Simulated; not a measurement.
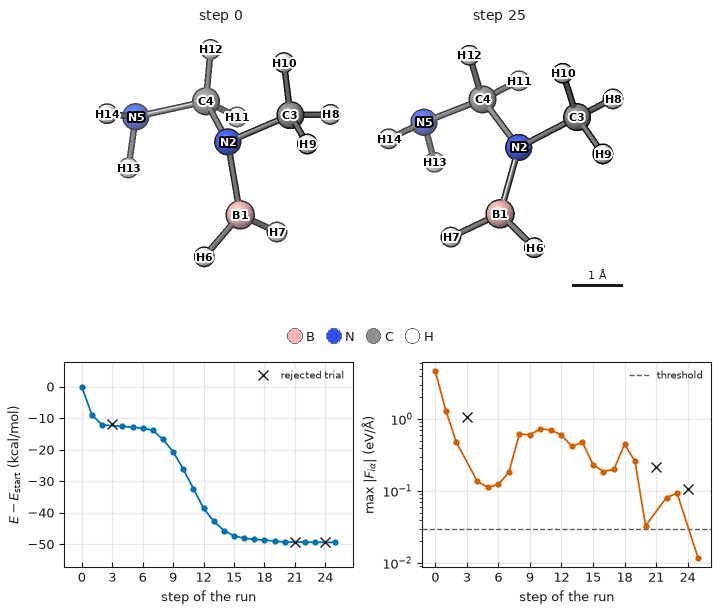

First and last geometry of a relaxation of C2H9BN2 (coarse preliminary run), with the history of the run. A ball-and-stick model, seen at a tilt.

The start comes from a force field.

Method: RKS PBE-D4/def2-SVP. Settings: force threshold 0.03 eV/Å; at most 200 steps.

Question: Did the run converge, and what did it change?

Answer: It converged. Over 22 accepted moves (25 points after the start) the energy falls by 49.4 kcal/mol. The largest force component goes from 4.6 to 0.012 eV/Å. The line search rejected the trial steps at points 3, 21, 24 of the run, counted from 0. The largest move after the best rigid fit is that of H7, 2.16 Å. Largest moves by element: H 2.16 Å, B 0.46 Å, N 0.37 Å, C 0.20 Å. Near-neighbour distances that change, for instance: B1–N2 1.513 → 1.398 Å, C3–H9 1.175 → 1.104 Å, N5–H13 1.092 → 1.027 Å, B1–H7 1.157 → 1.216 Å. Bond angles that change, for instance: B1–N2–C3 106.3° → 122.9°, B1–N2–C4 115.3° → 125.3°, N2–C4–N5 110.9° → 118.0°.

The run behind this (14 atoms in its input) needed 14 s (wall time) on 4 threads of AMD EPYC 9R45. Launch command: `dft run in.yaml --threads 4 --pin off --events-out ev --progress --plain --max-ram 10444MiB`. The host was shared, so the time is rough. The program was a development build.
